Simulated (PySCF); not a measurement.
```tsv
atom	x (Å)	y (Å)	z (Å)
C	-0.3698	-1.8401	-1.4302
C	-0.9500	-0.8129	-0.8088
C	-0.3454	-0.0325	0.2521
C	0.9366	-0.5125	0.8659
C	2.1345	0.1130	0.1431
C	-0.9030	1.1348	0.6802
Cl	-0.1608	2.0456	1.9600
C	-2.1191	1.7384	0.1509
O	-2.8043	1.4062	-0.7619
F	-2.4792	2.8510	0.8483
H	-0.8872	-2.3670	-2.2133
H	0.6249	-2.1874	-1.2087
H	-1.9390	-0.5118	-1.1170
H	0.9707	-0.2252	1.9169
H	0.9930	-1.5985	0.8076
H	2.1219	-0.1429	-0.9135
H	3.0615	-0.2475	0.5817
H	2.1061	1.1954	0.2350
```

Geometry: GFN2-xTB.

Theory: PBE0/pcSseg-1, SCF density, gas phase, non-relativistic (PySCF).

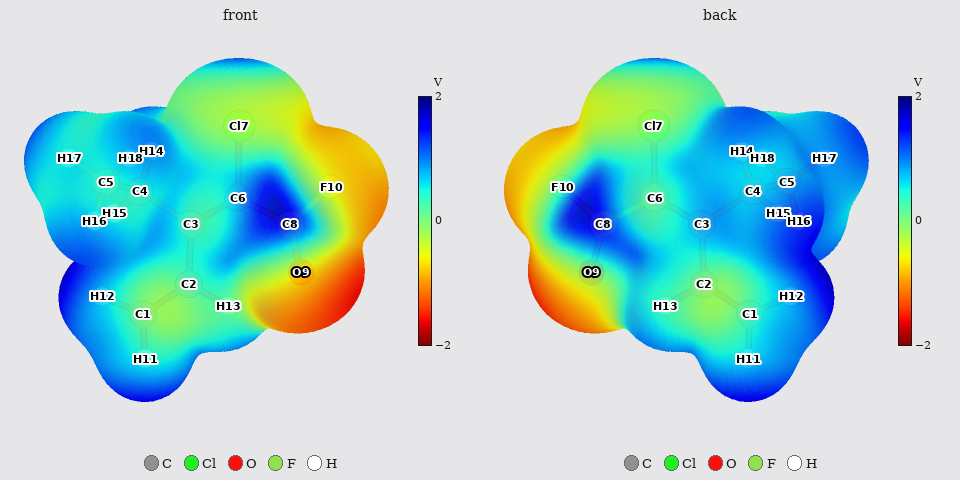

C$_{7}$H$_{8}$ClFO (SMILES C=C/C(CC)=C(/Cl)C(=O)F). The electrostatic potential painted on the density surface at 0.004 e/bohr³, seen from the front and from behind; red is negative and blue positive.

### Describe the electrostatic potential map.

The most negative region (about −1.6 V, or −37 kcal/mol for a unit charge) lies over O9, the most positive (about +1.7 V, or +39 kcal/mol for a unit charge) over C8 and H12. Cl7 shows a σ-hole: about +1.1 V, or +25 kcal/mol for a unit charge at the tip opposite its bond, against about +0.1 V on its flanks. O9 is a likely acceptor of a hydrogen bond.

### What dipole moment does the calculation give?

Its dipole moment is 4.20 D.

Cost: the PBE0/pcSseg-1 NMR shielding run behind this (18 atoms in its input) took 58 s on one thread of Arm Neoverse V1, with a peak memory of 1 GiB. The host was shared, so the time is rough.
